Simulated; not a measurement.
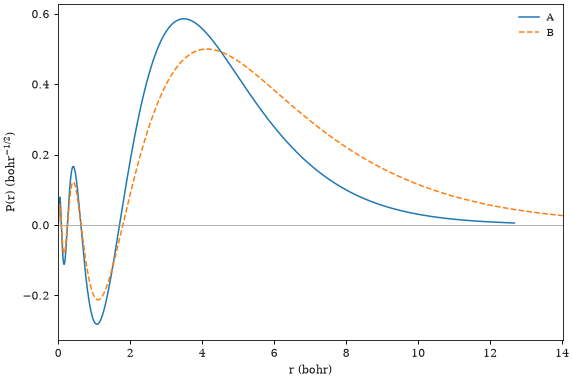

Two charge states of thulium were computed: Tm in [Xe] 4f12 6s2 6p1 (open shells shared over both j by 2j + 1); Tm⁺ in [Xe] 4f11 6s2 6p1 (open shells shared over both j by 2j + 1). The calculation used the in-house radial solver at this level: Dirac Kohn-Sham, PBE, spin-unpolarised, spherical densities, finite nucleus.

The plot shows P(r) = r R(r) of the 6p3/2 orbital in both runs (large components where relativistic).

Assign A and B.

A is Tm⁺ in [Xe] 4f11 6s2 6p1 (open shells shared over both j by 2j + 1) (⟨r⟩ = 3.95 bohr, eigenvalue −7.84 eV); B is Tm in [Xe] 4f12 6s2 6p1 (open shells shared over both j by 2j + 1) (⟨r⟩ = 5.00 bohr, eigenvalue −2.07 eV). Fewer electrons screen less, so the orbital shrinks.

Time and hardware: of two timed runs behind this, the shorter needed 0.18 s of wall time and the longer 0.19 s, on one thread (processor not recorded).
